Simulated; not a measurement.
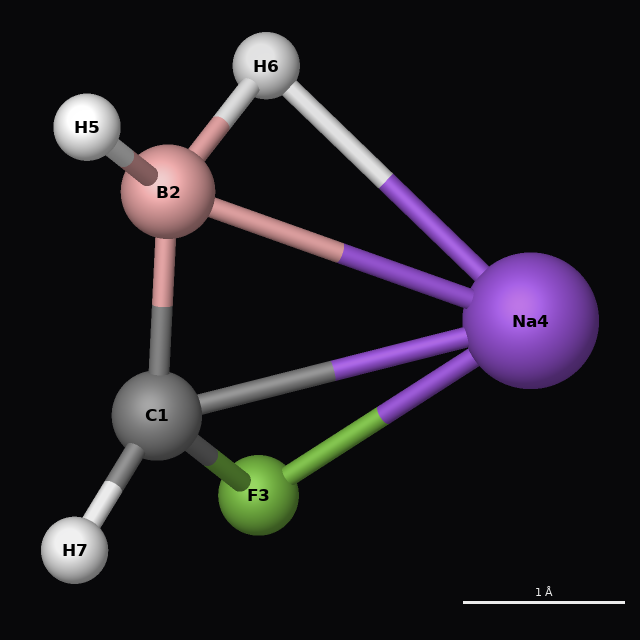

The view is orthographic, and the bar gives the scale. The geometry was computed by an optimisation with PBE0-D4/def2-TZVP. No frequency run is at hand to confirm it as a minimum.

Write Cartesian coordinates in Å in the frame of the picture: x to the right, y up, z towards the viewer, origin at the mean of the atomic positions.

```xyz
7
CH3BFNa
C   -0.39  -0.66  -0.04
B   -0.33   0.73   0.31
F    0.24  -1.16  -1.23
Na   1.93  -0.07  -0.38
H   -0.83   1.13   1.32
H    0.29   1.52  -0.40
H   -0.91  -1.50   0.42
```

The PBE0-D4/def2-TZVP run behind this (7 atoms in its input) took 18 s (wall time) on 2 threads of Arm Neoverse V2. The host was shared with other jobs. The program was a development build.
